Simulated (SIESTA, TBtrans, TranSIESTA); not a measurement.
# Transport through Rh chain with one bond drawn out by 2.0 Å, part 3 of 4

Wanted: T(E) and the current-voltage curve of Rh chain with one bond drawn out by 2.0 Å. The current runs along the third cell vector; the first and last atoms are layers of the leads.

SIESTA 5.4.2, TranSIESTA 5.4.2 and TBtrans 5.4.2; PBE, numerical atomic orbitals (SZP), PseudoDojo norm-conserving files converted to PSML; Green functions with half-infinite leads (the session's first sound run).

So far, transmission at the Fermi level: step 4 (transmission at zero bias, case first run) 0.405; step 6 (bias 0.25 V) 0.403. Also open channels of the lead: step 4 5.99.

### Step 7. Self-consistent junction under bias, bias 0.5 V

This step: PBE, numerical atomic orbitals (SZP), PseudoDojo norm-conserving files converted to PSML; open system by non-equilibrium Green functions (TranSIESTA 5.4.2).

The bias moves on to 0.5 V from the last converged density.

The input, DEV.fdf:

```
SystemLabel DEV
NumberOfAtoms 12
NumberOfSpecies 1
%block ChemicalSpeciesLabel
  1 45 Rh
%endblock ChemicalSpeciesLabel
LatticeConstant 1.0 Ang
%block LatticeVectors
  9.000000 0.000000 0.000000
  0.000000 9.000000 0.000000
  0.000000 0.000000 29.600000
%endblock LatticeVectors
AtomicCoordinatesFormat Ang
%block AtomicCoordinatesAndAtomicSpecies
  4.500000 4.500000 1.150000 1
  4.500000 4.500000 3.450000 1
  4.500000 4.500000 5.750000 1
  4.500000 4.500000 8.050000 1
  4.500000 4.500000 10.350000 1
  4.500000 4.500000 12.650000 1
  4.500000 4.500000 16.950000 1
  4.500000 4.500000 19.250000 1
  4.500000 4.500000 21.550000 1
  4.500000 4.500000 23.850000 1
  4.500000 4.500000 26.150000 1
  4.500000 4.500000 28.450000 1
%endblock AtomicCoordinatesAndAtomicSpecies
XC.Functional GGA
XC.Authors PBE
PAO.BasisSize SZP
PAO.EnergyShift 0.01 Ry
PAO.SplitNorm 0.15
Mesh.Cutoff 300 Ry
ElectronicTemperature 300 K
Spin non-polarized
MaxSCFIterations 120
SCF.MustConverge true
SCF.DM.Tolerance 0.002
SCF.H.Tolerance 0.03 eV
TS.SCF.DM.Tolerance 0.0001
TS.SCF.H.Tolerance 3.675e-04 Ry
SCF.Mixer.Method Pulay
SCF.Mixer.Weight 0.1
SCF.Mixer.History 4
WriteMullikenPop 1
%block kgrid.MonkhorstPack
  1 0 0 0.0
  0 1 0 0.0
  0 0 6 0.0
%endblock kgrid.MonkhorstPack
%block TS.Elecs
  Left
  Right
%endblock TS.Elecs
%block TS.Elec.Left
  HS ELEC.TSHS
  DM-init bulk
  chemical-potential Left
  semi-inf-direction -A3
  electrode-position 1
  bulk true
  Eta 0.0001 eV
  Out-of-core true
  tbt.Out-of-core false
%endblock TS.Elec.Left
%block TS.Elec.Right
  HS ELEC.TSHS
  DM-init bulk
  chemical-potential Right
  semi-inf-direction +A3
  electrode-position end -1
  bulk true
  Eta 0.0001 eV
  Out-of-core true
  tbt.Out-of-core false
%endblock TS.Elec.Right
%block TS.ChemPots
  Left
  Right
%endblock TS.ChemPots
%block TS.ChemPot.Left
  mu V/2
  contour.eq
    begin
      C-Left
      T-Left
    end
%endblock TS.ChemPot.Left
%block TS.Contour.C-Left
  part circle
  from -100.0 eV + V/2 to -10 kT + V/2
  points 40
  method g-legendre
%endblock TS.Contour.C-Left
%block TS.Contour.T-Left
  part tail
  from prev to inf
  points 10
  method g-fermi
%endblock TS.Contour.T-Left
%block TS.ChemPot.Right
  mu -V/2
  contour.eq
    begin
      C-Right
      T-Right
    end
%endblock TS.ChemPot.Right
%block TS.Contour.C-Right
  part circle
  from -100.0 eV - V/2 to -10 kT - V/2
  points 40
  method g-legendre
%endblock TS.Contour.C-Right
%block TS.Contour.T-Right
  part tail
  from prev to inf
  points 10
  method g-fermi
%endblock TS.Contour.T-Right
TS.Elecs.Neglect.Principal true
TS.Contours.Eq.Pole 2.5 eV
%block TS.Contours.nEq
  neq
%endblock TS.Contours.nEq
%block TS.Contour.nEq.neq
  part line
  from -|V|/2 - 5 kT to |V|/2 + 5 kT
  delta 0.02 eV
  method mid-rule
%endblock TS.Contour.nEq.neq
SaveElectrostaticPotential true
DM.UseSaveDM true
SolutionMethod transiesta
TS.Voltage 0.5 eV
TS.SCF.dQ.Converge false
TS.Contours.nEq.Eta 0.005 eV
```

Command:

```
$ OMP_NUM_THREADS=1 mpirun -n 4 siesta DEV.fdf > main.scf0.5.out
```

The program printed:

```text
[...]
initatomlists: Number of atoms, orbitals, and projectors:     12   156   216
siesta: k-grid: Number of k-points = 4
ts: Voltage                                         =    0.5000 Volts
Attempting to read DM, EDM from TSDE file... Succeeded...
InitMesh: MESH = 96 x 96 x 320 = 2949120
[...]
iscf     Eharris(eV)        E_KS(eV)     FreeEng(eV)     dDmax    Ef(eV) dHmax(eV)
[...]
ts-scf:   63   -48320.894013   -48320.892011   -48320.892011  0.000144 -4.281704  0.009312
ts-q:    67.137    67.245     0.792    67.245     0.801 -0.245E-01
[...]
ts-q:    67.138    67.245     0.792    67.245     0.801 -0.240E-01
ts-scf:   66   -48320.891895   -48320.891849   -48320.891849  0.000029 -4.281704  0.003331
[...]
SCF Convergence by DM+H criterion
max |DM_out - DM_in|         :     0.0000292554
max |H_out - H_in|      (eV) :     0.0033307845
     Q(TS) - Q(dev)          :    -0.0240158348
SCF cycle converged after 66 iterations
Total charge                  [Q]  :    203.97598
Excess charge                [dQ]  : -2.40158E-02
siesta:         Total =  -38231.721117
siesta:         Fermi =      -4.281704
dhscf: Vacuum level (max, mean) =    0.332960   -0.073431 eV
Job completed
```

Wall time 75 s (4 MPI ranks of Arm Neoverse N1, shared host); peak memory 1 GiB.

Electrostatic, mean over the points within 1.5 Å of the atoms' projections. Potential energy less that at 0 V, bias 0.5 V against z:

```
z (Å)  potential energy less that at 0 V, bias 0.5 V (eV)
  0.0                                               0.250
  2.5                                               0.233
  5.0                                               0.219
  7.5                                               0.223
 10.0                                               0.219
 12.5                                               0.254
 15.0                                             -0.0342
 17.5                                              -0.229
 20.0                                              -0.214
 22.5                                              -0.226
 25.0                                              -0.223
 27.5                                              -0.238
```

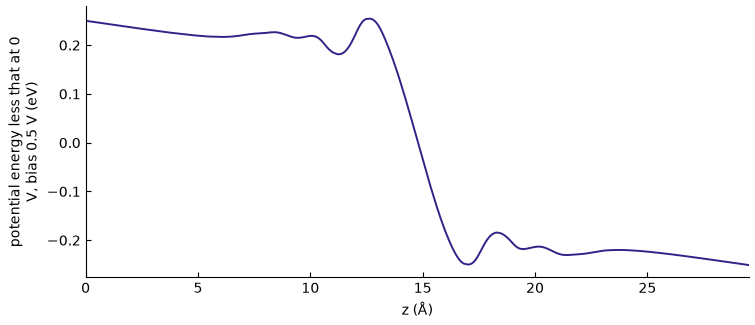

Potential energy less that at 0 V, bias 0.5 V against z.

The open region is not held to a fixed charge; it ends 0.024 electron under neutrality, which is small.

### Step 8. Transmission and current under bias, bias 0.5 V

This step: PBE, numerical atomic orbitals (SZP), PseudoDojo norm-conserving files converted to PSML; open system by non-equilibrium Green functions (TBtrans 5.4.2).

The input, TBT.fdf:

```
TS.Voltage 0.5 eV
%block TBT.k
  1 0 0 0.0
  0 1 0 0.0
  0 0 1 0.0
%endblock TBT.k
%block TBT.Contour.line
  from -2.0125 eV to 2.0125 eV
  delta 0.025 eV
  method mid-rule
%endblock TBT.Contour.line
TBT.T.Bulk true
TBT.DOS.Gf true
TBT.T.Eig 3
TBT.Elecs.Eta 0.0001 eV
TBT.DOS.A true
TBT.Current.Orb true
%include DEV.fdf
```

Command:

```
$ OMP_NUM_THREADS=1 mpirun -n 4 tbtrans TBT.fdf > main.tbt0.5.out
```

The program printed:

```text
[set-up: chosen lines alone; mixer, timer, moment and ruler lines and repeats of a warning are left out throughout]
                           *  WELCOME TO TBtrans  *
reinit: Reading from file TBT.fdf
reinit: System Label: DEV
tbt: Number of transport k-points = 1
tbt: Electronic temperature (reference)             =  300.0000 K
tbt: Voltage                                        =    0.5000 Volts
tbt:           >> Electrodes <<
tbt: >> Left
tbt:   Chemical shift                               =    0.250000 eV
tbt:   Electronic temperature                       =  300.000000 K
[...]
tbt:   Chemical shift                               =   -0.250000 eV
tbt:   Electronic temperature                       =  300.000000 K
tbt:   Electrode self-energy imaginary Eta          =  0.1000E-03 eV
ts:              >> TBtrans contour <<
 Left principal cell is perfect!
 Right principal cell is perfect!
Region (4): [A]-device
  [ 5 -- 8 ]
  [ 1 -- 4 ]
  [ 5 -- 7 ]
  [ 9 -- 12 ]
  [ 6 -- 8 ]
Region (3): [TRI] device region
tbt: [memory] sum of electrode and sparse: 503.172 kB
tbt: Estimated file size of DEV.TBT.nc: 1.229 MB
[...]
Currents (ensure entire Fermi function window):
Left -> Right, V [V] / I [A]: 0.500000     V / 0.775565E-05 A
Left -> Right, V [V] / P [W]: 0.500000     V / -.182894E-05 W
```

It took 1.9 s on 4 MPI ranks; peak memory 0.19 GiB.

One spin; bias 0.5 V. Transmission against energy, zero at the mean Fermi level:

```csv
energy (eV),transmission
-2.0000,0.0165
-1.7500,0.0204
-1.5000,0.0267
-1.2500,0.0632
-1.0000,0.101
-0.7500,0.247
-0.5000,0.287
-0.2500,0.340
0.0000,0.400
0.2500,0.463
0.5000,0.523
0.7500,0.575
1.0000,0.616
1.2500,0.668
1.5000,0.718
1.7500,0.768
2.0000,0.816
```

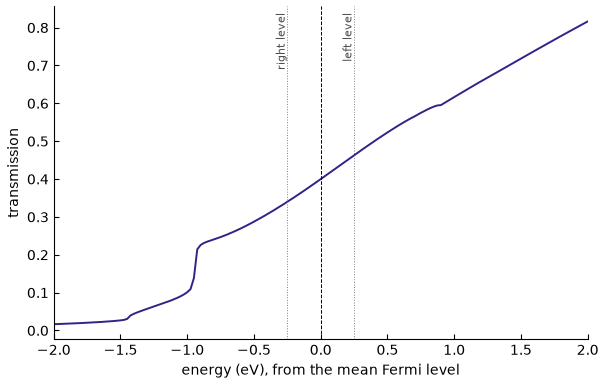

Transmission against energy.

The current is 15.5 μA for both spins, so I/V is 0.400 G0. TBtrans prints one spin, half of that.

### Step 9. Self-consistent junction under bias, bias 0.75 V

This step: PBE, numerical atomic orbitals (SZP), PseudoDojo norm-conserving files converted to PSML; open system by non-equilibrium Green functions (TranSIESTA 5.4.2).

The bias moves on to 0.75 V from the last converged density.

Edit DEV.fdf of step 7 so:

```diff
@@ -134,3 +134,3 @@
 SolutionMethod transiesta
-TS.Voltage 0.5 eV
+TS.Voltage 0.75 eV
 TS.SCF.dQ.Converge false
```

Command:

```
$ OMP_NUM_THREADS=1 mpirun -n 4 siesta DEV.fdf > main.scf0.75.out
```

The program printed:

```text
[...]
initatomlists: Number of atoms, orbitals, and projectors:     12   156   216
siesta: k-grid: Number of k-points = 4
ts: Voltage                                         =    0.7500 Volts
Attempting to read DM, EDM from TSDE file... Succeeded...
InitMesh: MESH = 96 x 96 x 320 = 2949120
[...]
iscf     Eharris(eV)        E_KS(eV)     FreeEng(eV)     dDmax    Ef(eV) dHmax(eV)
[...]
ts-scf:   65   -48320.830933   -48320.831147   -48320.831147  0.000027 -4.281704  0.005387
ts-q:    67.139    67.245     0.789    67.245     0.801 -0.247E-01
[...]
ts-q:    67.139    67.245     0.789    67.245     0.801 -0.250E-01
ts-scf:   68   -48320.831504   -48320.831182   -48320.831182  0.000088 -4.281704  0.000548
[...]
SCF Convergence by DM+H criterion
max |DM_out - DM_in|         :     0.0000880897
max |H_out - H_in|      (eV) :     0.0005478128
     Q(TS) - Q(dev)          :    -0.0250403264
SCF cycle converged after 68 iterations
Total charge                  [Q]  :    203.97496
Excess charge                [dQ]  : -2.50403E-02
siesta:         Total =  -38231.660450
siesta:         Fermi =      -4.281704
dhscf: Vacuum level (max, mean) =    0.457960   -0.074896 eV
Job completed
```

Run time: 78 s. Hardware: 4 MPI ranks; peak memory 1 GiB.

Electrostatic, mean over the points within 1.5 Å of the atoms' projections. Potential energy less that at 0 V, bias 0.75 V against z:

```csv
z (Å),"potential energy less that at 0 V, bias 0.75 V (eV)"
0,0.375
2,0.355
4,0.336
6,0.325
8,0.335
10,0.326
12,0.330
14,0.186
16,-0.276
18,-0.294
20,-0.322
22,-0.346
24,-0.332
26,-0.344
28,-0.362
```

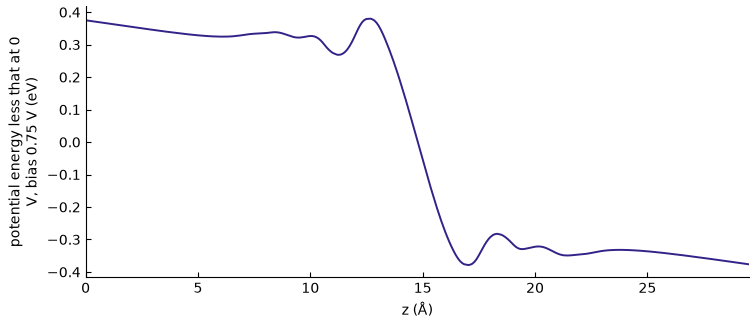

Potential energy less that at 0 V, bias 0.75 V against z.

The open region is not held to a fixed charge; it ends 0.025 electron under neutrality, which is small.

### Step 10. Transmission and current under bias, bias 0.75 V

This step: PBE, numerical atomic orbitals (SZP), PseudoDojo norm-conserving files converted to PSML; open system by non-equilibrium Green functions (TBtrans 5.4.2).

Edit TBT.fdf of step 8 so:

```diff
@@ -1,2 +1,2 @@
-TS.Voltage 0.5 eV
+TS.Voltage 0.75 eV
 %block TBT.k
```

Command:

```
$ OMP_NUM_THREADS=1 mpirun -n 4 tbtrans TBT.fdf > main.tbt0.75.out
```

The program printed:

```text
[set-up: chosen lines alone; mixer, timer, moment and ruler lines and repeats of a warning are left out throughout]
                           *  WELCOME TO TBtrans  *
reinit: Reading from file TBT.fdf
reinit: System Label: DEV
tbt: Number of transport k-points = 1
tbt: Electronic temperature (reference)             =  300.0000 K
tbt: Voltage                                        =    0.7500 Volts
tbt:           >> Electrodes <<
tbt: >> Left
tbt:   Chemical shift                               =    0.375000 eV
tbt:   Electronic temperature                       =  300.000000 K
[...]
tbt:   Chemical shift                               =   -0.375000 eV
tbt:   Electronic temperature                       =  300.000000 K
tbt:   Electrode self-energy imaginary Eta          =  0.1000E-03 eV
ts:              >> TBtrans contour <<
 Left principal cell is perfect!
 Right principal cell is perfect!
Region (4): [A]-device
  [ 5 -- 8 ]
  [ 1 -- 4 ]
  [ 5 -- 7 ]
  [ 9 -- 12 ]
  [ 6 -- 8 ]
Region (3): [TRI] device region
tbt: [memory] sum of electrode and sparse: 503.172 kB
tbt: Estimated file size of DEV.TBT.nc: 1.229 MB
[...]
Currents (ensure entire Fermi function window):
Left -> Right, V [V] / I [A]: 0.750000     V / 0.115165E-04 A
Left -> Right, V [V] / P [W]: 0.750000     V / -.397521E-05 W
```

The job ended after 1.9 s (4 MPI ranks; peak memory 0.19 GiB).

One spin; bias 0.75 V. Table of transmission by energy, zero at the mean Fermi level:

| energy (eV) | transmission |
| --- | --- |
| -2.000 | 0.0165 |
| -1.800 | 0.0195 |
| -1.600 | 0.0245 |
| -1.400 | 0.0499 |
| -1.200 | 0.0706 |
| -1.000 | 0.0952 |
| -0.800 | 0.284 |
| -0.600 | 0.279 |
| -0.400 | 0.307 |
| -0.200 | 0.347 |
| 0.000 | 0.394 |
| 0.200 | 0.445 |
| 0.400 | 0.496 |
| 0.600 | 0.541 |
| 0.800 | 0.576 |
| 1.000 | 0.619 |
| 1.200 | 0.661 |
| 1.400 | 0.701 |
| 1.600 | 0.740 |
| 1.800 | 0.779 |
| 2.000 | 0.817 |

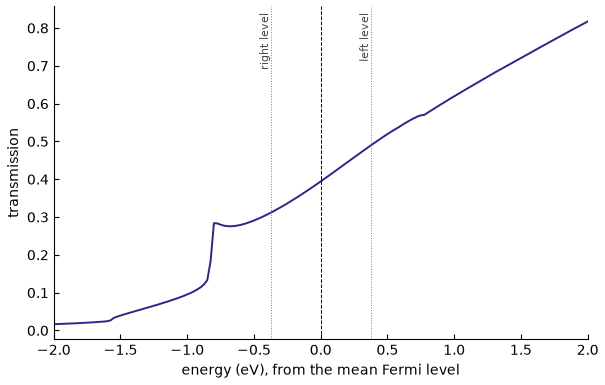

Transmission against energy.

The current is 23.0 μA for both spins, so I/V is 0.396 G0. TBtrans prints one spin, half of that.

### Step 11. Transmission and current under bias, bias 1 V

The self-consistent run for this step, of the same form as before, is left out; it ended after 58 cycles with 0.026 electron out of balance.

Edit TBT.fdf of step 10 so:

```diff
@@ -1,2 +1,2 @@
-TS.Voltage 0.75 eV
+TS.Voltage 1.0 eV
 %block TBT.k
```

Command:

```
$ OMP_NUM_THREADS=1 mpirun -n 4 tbtrans TBT.fdf > main.tbt1.out
```

The program printed:

```text
[set-up: chosen lines alone; mixer, timer, moment and ruler lines and repeats of a warning are left out throughout]
                           *  WELCOME TO TBtrans  *
reinit: Reading from file TBT.fdf
reinit: System Label: DEV
tbt: Number of transport k-points = 1
tbt: Electronic temperature (reference)             =  300.0000 K
tbt: Voltage                                        =    1.0000 Volts
tbt:           >> Electrodes <<
tbt: >> Left
tbt:   Chemical shift                               =    0.500000 eV
tbt:   Electronic temperature                       =  300.000000 K
[...]
tbt:   Chemical shift                               =   -0.500000 eV
tbt:   Electronic temperature                       =  300.000000 K
tbt:   Electrode self-energy imaginary Eta          =  0.1000E-03 eV
ts:              >> TBtrans contour <<
 Left principal cell is perfect!
 Right principal cell is perfect!
Region (4): [A]-device
  [ 5 -- 8 ]
  [ 1 -- 4 ]
  [ 5 -- 7 ]
  [ 9 -- 12 ]
  [ 6 -- 8 ]
Region (3): [TRI] device region
tbt: [memory] sum of electrode and sparse: 503.172 kB
tbt: Estimated file size of DEV.TBT.nc: 1.229 MB
[...]
Currents (ensure entire Fermi function window):
Left -> Right, V [V] / I [A]:  1.00000     V / 0.152308E-04 A
Left -> Right, V [V] / P [W]:  1.00000     V / -.687012E-05 W
```

Wall time 1.9 s (4 MPI ranks); peak memory 0.2 GiB.

One spin; bias 1 V. Table of transmission by energy, zero at the mean Fermi level:

```csv
energy (eV),transmission
-2.0000,0.0164
-1.7500,0.0209
-1.5000,0.0442
-1.2500,0.0673
-1.0000,0.0940
-0.7500,0.144
-0.6750,0.367
-0.5000,0.302
-0.2500,0.332
0.0000,0.386
0.2500,0.451
0.5000,0.514
0.7500,0.567
1.0000,0.623
1.2500,0.675
1.5000,0.724
1.7500,0.772
2.0000,0.819
```

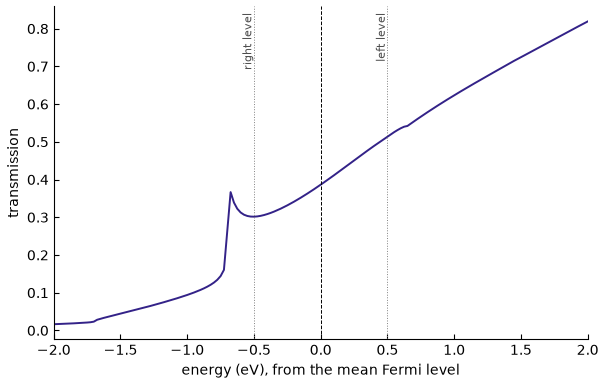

Transmission, plotted against energy.

The current is 30.5 μA for both spins, so I/V is 0.393 G0. TBtrans prints one spin, half of that.

### Step 12. Transmission and current under bias, bias 1.25 V

The self-consistent run for this step, of the same form as before, is left out; it ended after 51 cycles with 0.035 electron out of balance.

Edit TBT.fdf of step 11 so:

```diff
@@ -1,2 +1,2 @@
-TS.Voltage 1.0 eV
+TS.Voltage 1.25 eV
 %block TBT.k
```

Command:

```
$ OMP_NUM_THREADS=1 mpirun -n 4 tbtrans TBT.fdf > main.tbt1.25.out
```

The program printed:

```text
[set-up: chosen lines alone; mixer, timer, moment and ruler lines and repeats of a warning are left out throughout]
                           *  WELCOME TO TBtrans  *
reinit: Reading from file TBT.fdf
reinit: System Label: DEV
tbt: Number of transport k-points = 1
tbt: Electronic temperature (reference)             =  300.0000 K
tbt: Voltage                                        =    1.2500 Volts
tbt:           >> Electrodes <<
tbt: >> Left
tbt:   Chemical shift                               =    0.625000 eV
tbt:   Electronic temperature                       =  300.000000 K
[...]
tbt:   Chemical shift                               =   -0.625000 eV
tbt:   Electronic temperature                       =  300.000000 K
tbt:   Electrode self-energy imaginary Eta          =  0.1000E-03 eV
ts:              >> TBtrans contour <<
 Left principal cell is perfect!
 Right principal cell is perfect!
Region (4): [A]-device
  [ 5 -- 8 ]
  [ 1 -- 4 ]
  [ 5 -- 7 ]
  [ 9 -- 12 ]
  [ 6 -- 8 ]
Region (3): [TRI] device region
tbt: [memory] sum of electrode and sparse: 503.172 kB
tbt: Estimated file size of DEV.TBT.nc: 1.229 MB
[...]
Currents (ensure entire Fermi function window):
Left -> Right, V [V] / I [A]:  1.25000     V / 0.194997E-04 A
Left -> Right, V [V] / P [W]:  1.25000     V / -.111767E-04 W
```

Wall time 1.9 s (4 MPI ranks); peak memory 0.2 GiB.

One spin; bias 1.25 V. Table of transmission by energy, zero at the mean Fermi level:

| energy (eV) | transmission |
| --- | --- |
| -2.0000 | 0.0164 |
| -1.7500 | 0.0284 |
| -1.5000 | 0.0477 |
| -1.2500 | 0.0700 |
| -1.0000 | 0.0951 |
| -0.7500 | 0.131 |
| -0.5750 | 0.953 |
| -0.5000 | 0.336 |
| -0.2500 | 0.321 |
| 0.0000 | 0.374 |
| 0.2500 | 0.441 |
| 0.5000 | 0.508 |
| 0.7500 | 0.573 |
| 1.0000 | 0.631 |
| 1.2500 | 0.682 |
| 1.5000 | 0.729 |
| 1.7500 | 0.776 |
| 2.0000 | 0.821 |

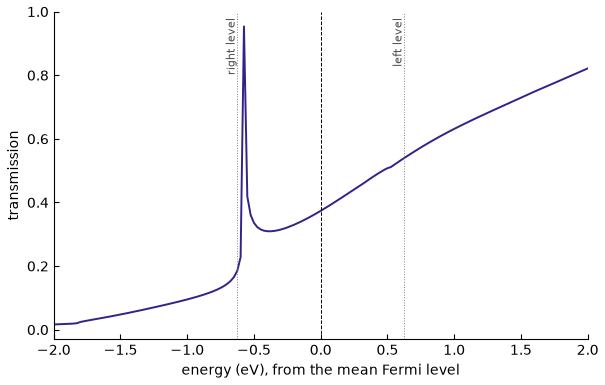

Transmission against energy.

The current is 39.0 μA for both spins, so I/V is 0.403 G0. TBtrans prints one spin, half of that.

### Step 13. Self-consistent junction under bias, bias 1.5 V

This step: PBE, numerical atomic orbitals (SZP), PseudoDojo norm-conserving files converted to PSML; open system by non-equilibrium Green functions (TranSIESTA 5.4.2).

The bias moves on to 1.5 V from the last converged density.

Edit DEV.fdf of step 9 so:

```diff
@@ -134,3 +134,3 @@
 SolutionMethod transiesta
-TS.Voltage 0.75 eV
+TS.Voltage 1.5 eV
 TS.SCF.dQ.Converge false
```

Command:

```
$ OMP_NUM_THREADS=1 mpirun -n 4 siesta DEV.fdf > main.scf1.5.out
```

The program printed:

```text
[...]
initatomlists: Number of atoms, orbitals, and projectors:     12   156   216
siesta: k-grid: Number of k-points = 4
ts: Voltage                                         =    1.5000 Volts
Attempting to read DM, EDM from TSDE file... Succeeded...
InitMesh: MESH = 96 x 96 x 320 = 2949120
[...]
iscf     Eharris(eV)        E_KS(eV)     FreeEng(eV)     dDmax    Ef(eV) dHmax(eV)
[...]
ts-scf:   49   -48321.175588   -48321.178753   -48321.178753  0.000221 -4.281704  0.007206
ts-q:    67.179    67.245     0.681    67.245     0.795 -0.999E-01
[...]
ts-q:    67.178    67.245     0.681    67.245     0.795 -0.100E+00
ts-scf:   52   -48321.178325   -48321.179174   -48321.179174  0.000063 -4.281704  0.000835
[...]
SCF Convergence by DM+H criterion
max |DM_out - DM_in|         :     0.0000630627
max |H_out - H_in|      (eV) :     0.0008351938
     Q(TS) - Q(dev)          :    -0.1003333401
SCF cycle converged after 52 iterations
Total charge                  [Q]  :    203.89967
Excess charge                [dQ]  : -1.00333E-01
siesta:         Total =  -38232.008442
siesta:         Fermi =      -4.281704
dhscf: Vacuum level (max, mean) =    0.832945   -0.205950 eV
Job completed
```

It took 63 s on 4 MPI ranks; peak memory 1.1 GiB.

The potential energy less that at 0 V, bias 1.5 V oscillates, so the rows of the table below give means over windows of 2 Å about each position, cut where the curve ends. Its maxima inside the range that stand out by 2 % of the span (Å: eV): 12.8: 0.730, 18.3: -0.599, 24.4: -0.619. Its minima: 11.0: -0.0785, 17.0: -0.757, 21.3: -0.710.

Electrostatic, mean over the points within 1.5 Å of the atoms' projections. Potential energy less that at 0 V, bias 1.5 V against z; means over each step:

```csv
z (Å),"potential energy less that at 0 V, bias 1.5 V (eV)"
0,0.727
2,0.650
4,0.532
6,0.419
8,0.345
10,0.114
12,0.316
14,0.232
16,-0.540
18,-0.659
20,-0.676
22,-0.685
24,-0.624
26,-0.639
28,-0.693
```

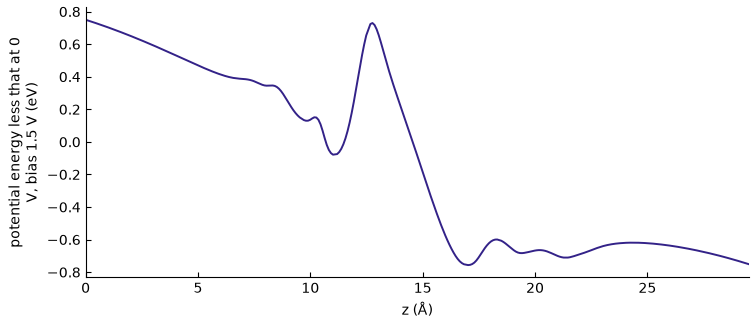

Potential energy less that at 0 V, bias 1.5 V against z.

The open region is not held to a fixed charge; it ends 0.1 electron under neutrality, which is much: levels can be shifted. Over a third of the bias falls in the electrode layers or within 2 Å of them; a longer scattering region was not tried.

(Continued in part 4 of 4.)

[Logs are printed without paths, hosts, clocks, repeated set-up lines and the standing remarks that a program may print on its own settings, such as how far it seeks lower states.]

[Hosts, paths, dates, database ids (printed as entryN), source tags and the programs' standing remarks are cut or masked in the printed files.]

[The hand estimate by Mott's formula is printed only where it lies within 25 % of the full integral.]
